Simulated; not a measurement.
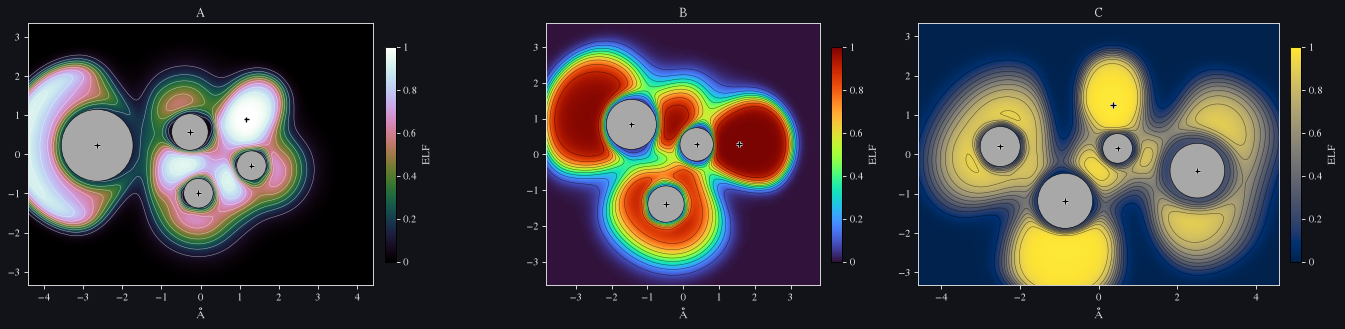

The electron localisation function of 3 systems, each on a plane through atoms (crosses mark nuclei in the plane; grey discs cover the cores).

Computed with isolated molecule in a Gaussian basis; Kohn-Sham density functional theory, functional PBE0.

System 1: BClHSi (doublet), the molecular plane. Geometry: r2SCAN-D4/def2-TZVP.

```yaml
atoms:
  - { symbol: B, position_ang: [0.4899, -0.0106, -0.1975] }
  - { symbol: Cl, position_ang: [-0.3108, -0.6372, -1.7738] }
  - { symbol: Si, position_ang: [-0.7317, 1.4160, -0.5454] }
  - { symbol: H, position_ang: [1.3254, -0.6891, 0.2971] }
```

System 2: C2H7BGa (charge +1), the plane of atoms C2, C1 and B3. Geometry: PBE0-D3(BJ)/def2-SVP.

```xyz
11

C    -1.8496    0.4727    0.9488
C    -3.3377    0.4280    0.6159
B    -2.1339   -0.7236   -0.0410
Ga    0.1913   -1.2858   -0.0139
H    -2.2009   -1.8573    0.3972
H    -1.8763   -0.5936   -1.2235
H    -1.6468    0.2726    2.0052
H    -1.3620    1.3815    0.5832
H    -3.6962    1.2808    0.0279
H    -3.9833    0.1633    1.4612
H    -3.5874   -0.4607   -0.1271
```

System 3: CHClISi (SMILES Cl[Si][CH]I) (doublet), the molecular plane. Geometry: BLYP-D3(BJ)/def2-SVP; core potentials replace the inner electrons of I.

```
atom    x (Å)    y (Å)    z (Å)
   C   0.0333  -0.2227  -0.7510
  Cl   1.3142   0.8273   1.7307
   I  -0.4735  -1.3218  -2.4743
  Si   1.5290  -0.7398   0.2700
   H  -0.6682   0.6162  -0.5859
```

### Match each panel to its system.

Panel A is system 2, C2H7BGa: the plane holds C, B, Ga and H. C–C (1.53 Å): the ELF peaks at about 0.95 between the atoms (a shared electron pair). Panel B is system 1, BClHSi: the plane holds B, Cl, Si and H. B–Cl (1.88 Å): the ELF peaks at about 0.85 between the atoms (a shared but strongly polarised pair). Panel C is system 3, CHClISi: the plane holds C, Cl, I, Si and H. C–Si (1.88 Å): the ELF peaks at about 0.95 between the atoms (localised, covalent bonding).

Cost: 3 timed runs behind this (inputs of 4 to 11 atoms) took 4.5 to 28 s of wall time each, on 1 to 2 threads of Arm Neoverse V1 or Arm Neoverse V2. Launch command of the longest: `dft run input.yaml --threads 1 --pin off --max-ram 2610MiB --events-out events.jsonl --progress --plain --runs-dir runs`. The hosts were shared with other jobs. The program was a development build.
